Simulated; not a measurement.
# CaHfF6: one candidate of a structure search, part 2 of 3

Where does this trial cell of CaHfF6 go when cell and atoms are let free?

DFT PBE, scalar-relativistic, plane waves, PAW. Earlier steps stand in the parts before.

## 3. A loose first relaxation

input.yaml reads:

```yaml
crystal:
  lattice:
    - [0.0, 3.7873217, 3.7873217]
    - [3.7873217, 0.0, 3.7873217]
    - [3.7873217, 3.7873217, 0.0]
  atoms:
    - { symbol: Ca, position: [0.5, 0.5, 0.5] }
    - { symbol: Hf, position: [0.0, 0.0, 0.0] }
    - { symbol: F, position: [0.5, 0.0, 0.0] }
    - { symbol: F, position: [0.0, 0.5, 0.5] }
    - { symbol: F, position: [0.0, 0.5, 0.0] }
    - { symbol: F, position: [0.5, 0.0, 0.5] }
    - { symbol: F, position: [0.0, 0.0, 0.5] }
    - { symbol: F, position: [0.5, 0.5, 0.0] }
basis:
  ecutwfc: 420
kpoints:
  mp_grid: { grid: [4, 4, 4] }
hamiltonian:
  xc: pbe
scf:
  occupations: { method: gaussian, width: 0.1 }
  lower_state_search: "off"
output:
  forces: true
  stress: true
  eigenvalues: true
relax:
  adjacent_minimum: "off"
  f_tol: 0.04
  max_steps: 70
  cell: { stress_tol: 0.4 }
```

Command:

```bash
dft run input.yaml --threads 1 --pin off --max-ram 2048MiB --backend cpu --events-out ev --progress --plain --runs-dir out
```

Output:

```text
Warning: RAYON_NUM_THREADS=1 ignored (pool sized by the plan → 1); use --threads N
Engine: dft, x86_64-unknown-linux-gnu
Pseudopotentials: kind: paw
Pseudopotential: Ca, paw, valence charge 10, recommended cutoff 420 eV (normal), Ca.paw
Pseudopotential: Hf, paw, valence charge 26, recommended cutoff 420 eV (normal), Hf.paw
Pseudopotential: F, paw, valence charge 7, recommended cutoff 420 eV (normal), F.paw
Functional definition: PBE
  parameter kappa = 0.804
  parameter beta = 0.06672455060314922
  exchange = pbe_x(kappa = kappa, mu = beta*pi^2/3)
  correlation = pbe_c(beta = beta)
Crystal: 8 atoms, lattice volume = 108.649 Å³
Basis set: ecut = 420 eV, 2109 PW (Γ), exchange–correlation on 72×72×72 points (8 copies of the dense FFT grid, shifted against one another)
Bands: 47, of which v1, the nominal top of the filled ones, is band 39 counted from 1 (38 counted from 0)
Symmetry: 48 space group operations
Space group: Fm-3m (ITA 225), of the structure as read, at distance tolerance 4.8e-5 Å
k-points: 8 of 64
Non-local potential: Ca, projectors of the file, l = 0: 3, l = 1: 2, l = 2: 2
Non-local potential: Hf, projectors of the file, l = 0: 3, l = 1: 2, l = 2: 2, l = 3: 3
Non-local potential: F, projectors of the file, l = 0: 2, l = 1: 2, l = 2: 1
PAW form: soft (Blöchl's): semilocal exchange-correlation on the pseudo side does not see the compensation charge
PAW one-centre angular grid: Ca, 110 points (default); XC on 64 Gauss nodes
PAW one-centre angular grid: Hf, 590 points (default); XC on 64 Gauss nodes
PAW one-centre angular grid: F, 110 points (default); XC on 64 Gauss nodes
Initial density: superposition of atomic densities (neutral atoms: chi_scale 0, normalization atom), corrected by the library's trained network
Initial wavefunctions: pseudopotential atomic-orbital guess
Functional: x = pbe(κ = 0.804, μ = 0.2195149727645171), c = pbe(β = 0.06672455060314922)
SCF iter   1: F=—  HF=-22393.638764 eV  |F-HF|=—  |Δ(HF+E_count)|=         —  Δρ=4.65e-3  dr2=2.54e-2  ethr=1.77e-3  ⟨swp⟩=7.2  Hψ=1461  notcnv=0
preconditioner: auto → Resta (q_TF=auto, 2.582 Å⁻¹)  ε∞=5.8  [insulator: Δε(μ)=1.600 eV  Ē_g=13.415 eV  σ=0.100 eV  W_gap=1.00  n_scr=26 (ndim 8)  ℏωp=29.4 eV  f_vac=0.014  D(μ)=0.00/eV (n_scr^D=0)  ε∞_Penn≈5.8]
SCF iter   2: F=—  HF=-22393.638879 eV  |F-HF|=—  |Δ(HF+E_count)|=   1.15e-4  Δρ=2.22e-3  dr2=4.04e-3  ethr=3.25e-5  ⟨swp⟩=2.2  Hψ=569  notcnv=0
SCF iter   3: F=—  HF=-22393.637391 eV  |F-HF|=—  |Δ(HF+E_count)|=   1.49e-3  Δρ=1.03e-3  dr2=2.02e-3  ethr=5.17e-6  ⟨swp⟩=2.2  Hψ=542  notcnv=0
SCF iter   4: F=—  HF=-22393.636427 eV  |F-HF|=—  |Δ(HF+E_count)|=   9.63e-4  Δρ=3.29e-4  dr2=1.03e-4  ethr=2.59e-6  ⟨swp⟩=2.0  Hψ=557  notcnv=0
SCF iter   5: F=—  HF=-22393.636384 eV  |F-HF|=—  |Δ(HF+E_count)|=   4.35e-5  Δρ=1.24e-4  dr2=1.66e-5  ethr=1.32e-7  ⟨swp⟩=2.0  Hψ=585  notcnv=0
SCF iter   6: F=—  HF=-22393.636401 eV  |F-HF|=—  |Δ(HF+E_count)|=   1.67e-5  Δρ=4.73e-5  dr2=1.88e-6  ethr=2.13e-8  ⟨swp⟩=2.0  Hψ=668  notcnv=0
SCF iter   7: F=—  HF=-22393.636402 eV  |F-HF|=—  |Δ(HF+E_count)|=   1.38e-6  Δρ=2.22e-5  dr2=5.37e-7  ethr=2.42e-9  ⟨swp⟩=2.0  Hψ=615  notcnv=0
SCF iter   8: F=-22393.636403 eV  HF=-22393.636403 eV  |F-HF|=2.60e-9  |Δ(HF+E_count)|=   7.51e-7  Δρ=4.61e-6  dr2=2.82e-8  ethr=1.28e-10  ⟨swp⟩=7.2  Hψ=1719  notcnv=0
SCF 1 converged in 8 iterations: F = -22393.636403 eV  dr2 = 2.82e-8
relax step   1: F+E_penalty+E_count = -22393.63640266 eV  Δ(F+E_penalty+E_count) = +0.000e0 eV  max|allowed force component| = 3.349e-29 eV/Å  Δτ_max = 0.0000 Å  P = -22.748 GPa  Ω = 108.649 Å³  (8 SCF iters, dr2 threshold 1.00e-7 eV, accepted)
Crystal: 8 atoms, lattice volume = 93.521 Å³
Basis set: ecut = 420 eV, 1837 PW (Γ), exchange–correlation on 72×72×72 points (8 copies of the dense FFT grid, shifted against one another)
Initial density: handed on by an earlier stage of this run
Initial wavefunctions: those handed on with the density
iter 1 solved again at ethr=8.78e-4 eV; its pass at ethr=3.10e-3 eV (dr2=6.85e-1 eV) is discarded
SCF iter   1: F=—  HF=-22395.756110 eV  |F-HF|=—  |Δ(HF+E_count)|=         —  Δρ=2.14e-2  dr2=6.79e-1  ethr=8.78e-4  ⟨swp⟩=1.0  Hψ=1864  notcnv=0
preconditioner: auto → Resta (q_TF=auto, 2.647 Å⁻¹)  ε∞=6.1  [insulator: Δε(μ)=1.426 eV  Ē_g=14.083 eV  σ=0.100 eV  W_gap=1.00  n_scr=26 (ndim 8)  ℏωp=31.7 eV  f_vac=0.006  D(μ)=0.00/eV (n_scr^D=0)  ε∞_Penn≈6.1]
SCF iter   2: F=—  HF=-22395.628795 eV  |F-HF|=—  |Δ(HF+E_count)|=   1.27e-1  Δρ=1.05e-2  dr2=2.08e-1  ethr=8.71e-4  ⟨swp⟩=2.0  Hψ=440  notcnv=0
SCF iter   3: F=—  HF=-22395.567485 eV  |F-HF|=—  |Δ(HF+E_count)|=   6.13e-2  Δρ=3.27e-3  dr2=1.88e-2  ethr=2.67e-4  ⟨swp⟩=2.0  Hψ=640  notcnv=0
SCF iter   4: F=—  HF=-22395.559151 eV  |F-HF|=—  |Δ(HF+E_count)|=   8.33e-3  Δρ=2.03e-3  dr2=2.88e-3  ethr=2.41e-5  ⟨swp⟩=2.1  Hψ=550  notcnv=0
SCF iter   5: F=—  HF=-22395.558789 eV  |F-HF|=—  |Δ(HF+E_count)|=   3.62e-4  Δρ=6.13e-4  dr2=3.08e-4  ethr=3.70e-6  ⟨swp⟩=2.4  Hψ=580  notcnv=0
SCF iter   6: F=—  HF=-22395.558780 eV  |F-HF|=—  |Δ(HF+E_count)|=   8.81e-6  Δρ=1.41e-4  dr2=2.51e-5  ethr=3.95e-7  ⟨swp⟩=2.5  Hψ=679  notcnv=0
SCF iter   7: F=—  HF=-22395.558796 eV  |F-HF|=—  |Δ(HF+E_count)|=   1.61e-5  Δρ=5.69e-5  dr2=4.85e-6  ethr=3.22e-8  ⟨swp⟩=2.0  Hψ=635  notcnv=0
SCF iter   8: F=-22395.558798 eV  HF=-22395.558798 eV  |F-HF|=2.43e-8  |Δ(HF+E_count)|=   1.48e-6  Δρ=1.06e-5  dr2=1.30e-7  ethr=1.03e-9  ⟨swp⟩=4.2  Hψ=1638  notcnv=0
SCF 2 converged in 8 iterations: F = -22395.558798 eV  dr2 = 1.30e-7
relax step   2: F+E_penalty+E_count = -22395.55879794 eV  Δ(F+E_penalty+E_count) = -1.922e0 eV  max|allowed force component| = 1.283e-28 eV/Å  Δτ_max = 0.0000 Å  P = -15.300 GPa  Ω = 93.521 Å³  energy of the carried Pulay correction = +7.159e-2 eV  (8 SCF iters, dr2 threshold 8.00e-7 eV, accepted)
Crystal: 8 atoms, lattice volume = 79.867 Å³
Basis set: ecut = 420 eV, 1471 PW (Γ), exchange–correlation on 72×72×72 points (8 copies of the dense FFT grid, shifted against one another)
iter 1 solved again at ethr=7.19e-4 eV; its pass at ethr=3.10e-3 eV (dr2=5.61e-1 eV) is discarded
SCF iter   1: F=—  HF=-22396.508357 eV  |F-HF|=—  |Δ(HF+E_count)|=         —  Δρ=2.03e-2  dr2=5.54e-1  ethr=7.19e-4  ⟨swp⟩=1.1  Hψ=1860  notcnv=0
preconditioner: auto → Resta (q_TF=auto, 2.718 Å⁻¹)  ε∞=5.4  [insulator: Δε(μ)=1.877 eV  Ē_g=17.002 eV  σ=0.100 eV  W_gap=1.00  n_scr=26 (ndim 8)  ℏωp=35.7 eV  f_vac=0.002  D(μ)=0.00/eV (n_scr^D=0)  ε∞_Penn≈5.4]
SCF iter   2: F=—  HF=-22396.363766 eV  |F-HF|=—  |Δ(HF+E_count)|=   1.45e-1  Δρ=1.08e-2  dr2=1.00e-1  ethr=7.11e-4  ⟨swp⟩=2.9  Hψ=609  notcnv=0
SCF iter   3: F=—  HF=-22396.326077 eV  |F-HF|=—  |Δ(HF+E_count)|=   3.77e-2  Δρ=4.44e-3  dr2=3.16e-2  ethr=1.29e-4  ⟨swp⟩=2.0  Hψ=640  notcnv=0
SCF iter   4: F=—  HF=-22396.315238 eV  |F-HF|=—  |Δ(HF+E_count)|=   1.08e-2  Δρ=2.10e-3  dr2=3.46e-3  ethr=4.05e-5  ⟨swp⟩=2.0  Hψ=718  notcnv=0
SCF iter   5: F=—  HF=-22396.315266 eV  |F-HF|=—  |Δ(HF+E_count)|=   2.74e-5  Δρ=8.74e-4  dr2=7.67e-4  ethr=4.43e-6  ⟨swp⟩=2.1  Hψ=504  notcnv=0
SCF iter   6: F=—  HF=-22396.315107 eV  |F-HF|=—  |Δ(HF+E_count)|=   1.59e-4  Δρ=2.31e-4  dr2=4.09e-5  ethr=9.84e-7  ⟨swp⟩=2.0  Hψ=688  notcnv=0
SCF iter   7: F=—  HF=-22396.315135 eV  |F-HF|=—  |Δ(HF+E_count)|=   2.75e-5  Δρ=8.14e-5  dr2=6.38e-6  ethr=5.24e-8  ⟨swp⟩=2.0  Hψ=636  notcnv=0
SCF iter   8: F=-22396.315135 eV  HF=-22396.315135 eV  |F-HF|=1.03e-7  |Δ(HF+E_count)|=   7.07e-8  Δρ=1.35e-5  dr2=1.16e-7  ethr=1.03e-9  ⟨swp⟩=4.4  Hψ=1708  notcnv=0
SCF 3 converged in 8 iterations: F = -22396.315135 eV  dr2 = 1.16e-7
relax step   3: F+E_penalty+E_count = -22396.31513486 eV  Δ(F+E_penalty+E_count) = -7.563e-1 eV  max|allowed force component| = 1.903e-29 eV/Å  Δτ_max = 0.0000 Å  P = +1.910 GPa  Ω = 79.867 Å³  energy of the carried Pulay correction = +1.461e-1 eV  (8 SCF iters, dr2 threshold 8.00e-7 eV, accepted)
[... 11 lines left out ...]
relax step   4: F+E_penalty+E_count = -22396.31304204 eV  Δ(F+E_penalty+E_count) = +2.093e-3 eV  max|allowed force component| = 1.472e-29 eV/Å  Δτ_max = 0.0000 Å  P = -0.522 GPa  Ω = 81.182 Å³  energy of the carried Pulay correction = +1.385e-1 eV  (6 SCF iters, dr2 threshold 8.00e-7 eV, accepted)
[... 9 lines left out ...]
relax step   5: F+E_penalty+E_count = -22396.31516921 eV  Δ(F+E_penalty+E_count) = -2.127e-3 eV  max|allowed force component| = 2.207e-29 eV/Å  Δτ_max = 0.0000 Å  P = -0.012 GPa  Ω = 80.896 Å³  energy of the carried Pulay correction = +1.401e-1 eV  (5 SCF iters, dr2 threshold 6.80e-7 eV, accepted)
[... 10 lines left out ...]
relax step   6: F+E_penalty+E_count = -22396.28580360 eV  Δ(F+E_penalty+E_count) = +2.937e-2 eV  max|allowed force component| = 1.734e-29 eV/Å  Δτ_max = 0.0000 Å  P = -0.939 GPa  Ω = 80.896 Å³  stress off target by 9.39e-1 GPa  SCF on the basis re-selected at this cell (its energy is not comparable with the rows above)  (6 SCF iters)
[... 11 lines left out ...]
relax step   7: F+E_penalty+E_count = -22396.29015394 eV  Δ(F+E_penalty+E_count) = -4.350e-3 eV  max|allowed force component| = 1.711e-29 eV/Å  Δτ_max = 0.0000 Å  P = +0.085 GPa  Ω = 80.373 Å³  energy of the carried Pulay correction = +2.945e-3 eV  (6 SCF iters, dr2 threshold 8.00e-7 eV, accepted)
iter 1 solved again at ethr=5.69e-8 eV; its pass at ethr=3.10e-3 eV (dr2=4.44e-5 eV) is discarded
SCF iter   1: F=—  HF=-22396.286482 eV  |F-HF|=—  |Δ(HF+E_count)|=         —  Δρ=1.09e-4  dr2=1.54e-6  ethr=5.69e-8  ⟨swp⟩=3.9  Hψ=2599  notcnv=0
preconditioner: auto → Resta (q_TF=auto, 2.715 Å⁻¹)  ε∞=5.3  [insulator: Δε(μ)=2.610 eV  Ē_g=17.173 eV  σ=0.100 eV  W_gap=1.00  n_scr=26 (ndim 8)  ℏωp=35.6 eV  f_vac=0.006  D(μ)=0.00/eV (n_scr^D=0)  ε∞_Penn≈5.3]
SCF iter   2: F=—  HF=-22396.286476 eV  |F-HF|=—  |Δ(HF+E_count)|=   5.79e-6  Δρ=4.67e-5  dr2=3.76e-7  ethr=1.98e-9  ⟨swp⟩=2.0  Hψ=653  notcnv=0
SCF iter   3: F=—  HF=-22396.286476 eV  |F-HF|=—  |Δ(HF+E_count)|=   2.60e-7  Δρ=2.15e-5  dr2=6.09e-8  ethr=4.82e-10  ⟨swp⟩=2.6  Hψ=662  notcnv=0
SCF iter   4: F=—  HF=-22396.286476 eV  |F-HF|=—  |Δ(HF+E_count)|=   8.39e-8  Δρ=1.82e-6  dr2=3.07e-9  ethr=6.56e-12  ⟨swp⟩=3.5  Hψ=1641  notcnv=0
SCF iter   5: F=-22396.286476 eV  HF=-22396.286476 eV  |F-HF|=2.98e-10  |Δ(HF+E_count)|=   2.60e-9  Δρ=1.34e-6  dr2=2.15e-9  ethr=3.94e-12  ⟨swp⟩=4.4  Hψ=1250  notcnv=0
SCF 8 converged in 5 iterations: F = -22396.286476 eV  dr2 = 2.15e-9
relax step   8: F+E_penalty+E_count = -22396.28647612 eV  Δ(F+E_penalty+E_count) = +3.678e-3 eV  max|allowed force component| = 1.251e-29 eV/Å  Δτ_max = 0.0000 Å  P = +0.019 GPa  Ω = 80.373 Å³  stress off target by 1.88e-2 GPa  SCF on the basis re-selected at this cell (its energy is not comparable with the rows above)  (5 SCF iters)
basis re-selected at this cell: Δ(F+E_penalty+E_count) = +3.678e-3 eV, ΔP = -0.066 GPa vs the last step (what re-selecting the basis moved, of the pressure what is left beyond the Pulay correction that the steps carried, after the strain that the cell walked since its last selection, with what the two solves' SCF thresholds leave and, on support functions, any second-order correction that the steps lacked; it is no measure of the basis error at this ecutwfc). This SCF's stress stands 1.88e-2 GPa from its target on what of the cell is left free (relax.cell.stress_tol is 4.00e-1 GPa) and its largest allowed force component is 1.25e-29 eV/Å (relax.f_tol is 4.00e-2 eV/Å): within both
SCF converged after 5 iterations
Free energy (F): -22396.286476 eV
Harris-Foulkes:  -22396.286476 eV  (|F-HF|=2.98e-10)
Internal energy: -22396.286476 eV  (E = F + TS)
E sigma→0 (E₀):  -22396.286476 eV
Fermi energy:    11.209366 eV
--- Per-component energies (eV) ---
  E_band       = -258.844391
  E_kinetic    = 1930.091686
  E_local      = -8682.060906  (includes V_loc(G=0)·N_el)
  E_nonlocal   = -740.517730
  E_hartree    = 3653.714355
  E_xc         = -914.369924
  E_vxc        = -1049.270505  (∫ρ·V_xc dr)
  E_paw        = -8983.583138  (= ΣΔE_a)
  E_vpaw       = 975.475031  (= ΣTr[D̂ρ^β])
  E_aug_tail   = 0.012146  (compensation charges beyond the density's cutoff)
  E_ewald      = -8659.572967
  E_smearing   = -0.000000  (= −TS)
  E_closure    = 0.000000  (closes the sum)
  Σ components = -22396.286476   (vs F -22396.286476, Δ=0.00e0)
--- Forces (eV/Å), atoms counted from 1 ---
  atom   1  Ca     0.00000000    -0.00000000     0.00000000
  atom   2  Hf     0.00000000    -0.00000000     0.00000000
  atom   3  F      0.00000000     0.00000000     0.00000000
  atom   4  F      0.00000000    -0.00000000    -0.00000000
  atom   5  F      0.00000000    -0.00000000     0.00000000
  atom   6  F      0.00000000    -0.00000000     0.00000000
  atom   7  F      0.00000000    -0.00000000    -0.00000000
  atom   8  F      0.00000000    -0.00000000    -0.00000000
  max |Σ_I F_I| component: 1.40e-28 eV/Å
--- Stress (GPa, compression-positive) ---
        0.018820      -0.000000      -0.000000
       -0.000000       0.018820      -0.000000
       -0.000000       0.000000       0.018820
  P = ⅓ Tr σ = 0.0188 GPa (0.188 kbar)
--- Band table (eV; the first three rows and the last of 8) ---
  k-point 0: bands = ["-53.3335", "-27.3594", "-21.7298", "-21.7298", "-21.7298", "-12.3988", "-11.0989", "-11.0989", "-11.0989", "-10.4775", "-10.4775", "-8.4891", "-8.4891", "-8.4891", "-3.3226", "-3.3226", "-3.3226", "-3.3181", "-3.3181", "-3.3181", "-3.3057", "5.0524", "5.2429", "5.2429", "5.2429", "6.1246", "6.1246", "6.1246", "7.6794", "7.6794", "7.6794", "9.0177", "9.0177", "9.0177", "9.6029", "9.6029", "9.6029", "9.9039", "9.9039", "12.5145", "12.5145", "13.5183", "13.5183", "13.5183", "15.1465", "18.3587", "18.3587"]
  k-point 1: bands = ["-53.3335", "-27.3574", "-21.7476", "-21.7338", "-21.7338", "-12.2650", "-11.3381", "-11.0292", "-11.0292", "-10.5901", "-10.5901", "-8.3934", "-8.3934", "-8.2354", "-3.3224", "-3.3177", "-3.3177", "-3.3177", "-3.3131", "-3.3131", "-3.3045", "4.6929", "5.3909", "5.3909", "5.4722", "5.8949", "6.3675", "6.3675", "6.9674", "6.9674", "7.8254", "8.4608", "8.4608", "8.7151", "8.8448", "9.5594", "9.5594", "9.7129", "9.7129", "13.0713", "13.0713", "13.9503", "14.3889", "14.3889", "16.5573", "18.2502", "18.2502"]
  k-point 2: bands = ["-53.3334", "-27.3553", "-21.7651", "-21.7378", "-21.7378", "-12.0783", "-11.6024", "-10.9159", "-10.9159", "-10.7396", "-10.7396", "-8.3041", "-8.3041", "-8.0066", "-3.3222", "-3.3174", "-3.3172", "-3.3172", "-3.3038", "-3.3038", "-3.3033", "4.2175", "5.3713", "5.8793", "5.8793", "5.9047", "5.9047", "6.9282", "7.0887", "7.0887", "7.1762", "7.5638", "7.5638", "8.0518", "8.5905", "9.5515", "9.5515", "9.5613", "9.5613", "13.4363", "13.4363", "14.2368", "15.4128", "15.4128", "17.9134", "17.9134", "18.7963"]
  k-point 7: bands = ["-53.3334", "-27.3534", "-21.7574", "-21.7574", "-21.7463", "-11.7052", "-11.7052", "-11.3482", "-11.0404", "-10.6397", "-10.6397", "-8.1798", "-8.0903", "-8.0903", "-3.3165", "-3.3156", "-3.3156", "-3.3118", "-3.3035", "-3.3035", "-3.3026", "4.4315", "5.2428", "5.4888", "5.8241", "5.8241", "6.5330", "6.6276", "6.6779", "6.9686", "6.9686", "7.6619", "7.6619", "8.1901", "8.5120", "8.7019", "8.8183", "9.5743", "9.5743", "14.1850", "14.4935", "14.9068", "14.9068", "15.9275", "18.0432", "18.5402", "19.2063"]
--- Relaxed structure (6 steps of the walk, 6 accepted, 2 SCFs on fresh bases) ---
  F+E_penalty+E_count = -22396.28647612 eV   max|allowed force component| = 1.251e-29 eV/Å   (the final SCF, on the basis selected at the relaxed cell)
  cell:  # Å, volume = 80.3727 Å³
    - [-1.3785369804622989e-33, 3.4252540352103864, 3.4252540352103864]
    - [3.4252540352103864, -1.2615026540817286e-33, 3.4252540352103864]
    - [3.4252540352103864, 3.4252540352103864, -6.496599341941877e-34]
  atoms:
    - { symbol: Ca, position: [0.5, 0.5, 0.5] }
    - { symbol: Hf, position: [4.074204341522663e-36, -6.350296152281107e-36, -3.3499933109742356e-36] }
    - { symbol: F, position: [0.5, 0.0, 0.0] }
    - { symbol: F, position: [0.0, 0.5, 0.5] }
    - { symbol: F, position: [0.0, 0.5, 0.0] }
    - { symbol: F, position: [0.5, 0.0, 0.5] }
    - { symbol: F, position: [-4.610505964648425e-35, -4.610505964648425e-35, 0.5] }
    - { symbol: F, position: [0.5, 0.5, 0.0] }
```

Wall time 11 s (1 thread of Intel Xeon 6975P-C (Granite Rapids), shared host); peak memory 0.46 GiB.

Step by step:

```
step  E - E(step 1) (eV/cell)  largest force component (eV/Å)  pressure (GPa)  volume (Å³)
   1                   0.0000                          0.0000          -22.75       108.65
   2                  -1.9224                          0.0000          -15.30        93.52
   3                  -2.6787                          0.0000            1.91        79.87
   4                  -2.6766                          0.0000           -0.52        81.18
   5                  -2.6788                          0.0000           -0.01        80.90
   6                  -2.6494                          0.0000           -0.94        80.90
   7                  -2.6538                          0.0000            0.08        80.37
   8                  -2.6501                          0.0000            0.02        80.37
```

Step 1 is the start. Steps 6, 8 each repeat the geometry before them on a plane-wave basis chosen anew, so the energy can jump there without any move. The walk judges its steps with a correction for the finite basis (Pulay term) that this column leaves out, so accepted steps can climb here and lower ones be refused.

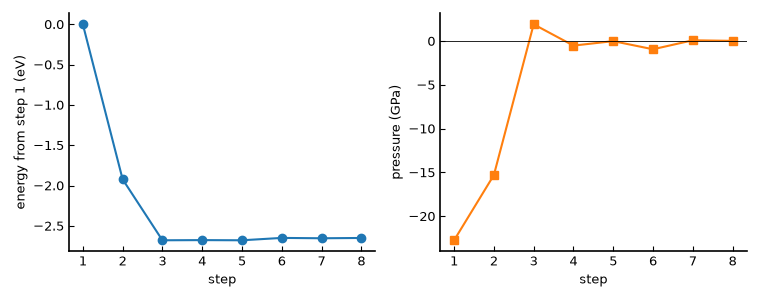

Energy and pressure along the relaxation.

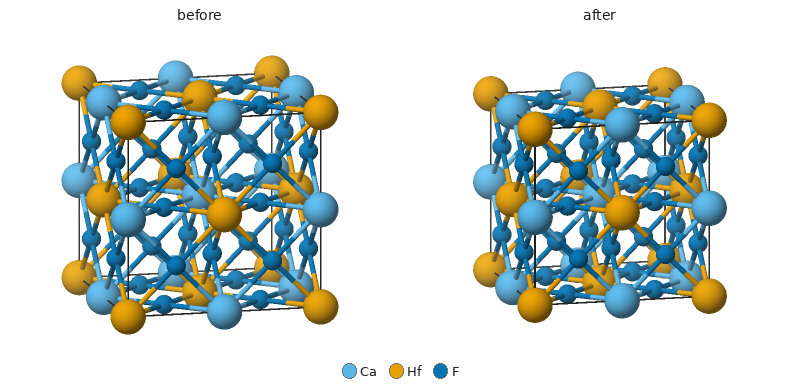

The structure before (left) and after (right) the relaxation, drawn at the same scale.

Lengths and angles in the start's conventional setting:

|  | before | after | change |
| --- | --- | --- | --- |
| a (Å) | 7.575 | 6.851 | -9.6 % |
| b (Å) | 7.575 | 6.851 | -9.6 % |
| c (Å) | 7.575 | 6.851 | -9.6 % |
| volume (Å³/atom) | 13.58 | 10.05 | -26.0 % |
| shortest distance (Å) | 2.678 | 2.422 | -9.6 % |
| space group (0.01 Å) | Fm-3m | Fm-3m | same |

Forces and stress were held to the start's 48 operations: a distortion of lower symmetry was not tested.

(Part 2 of 3 ends here.)
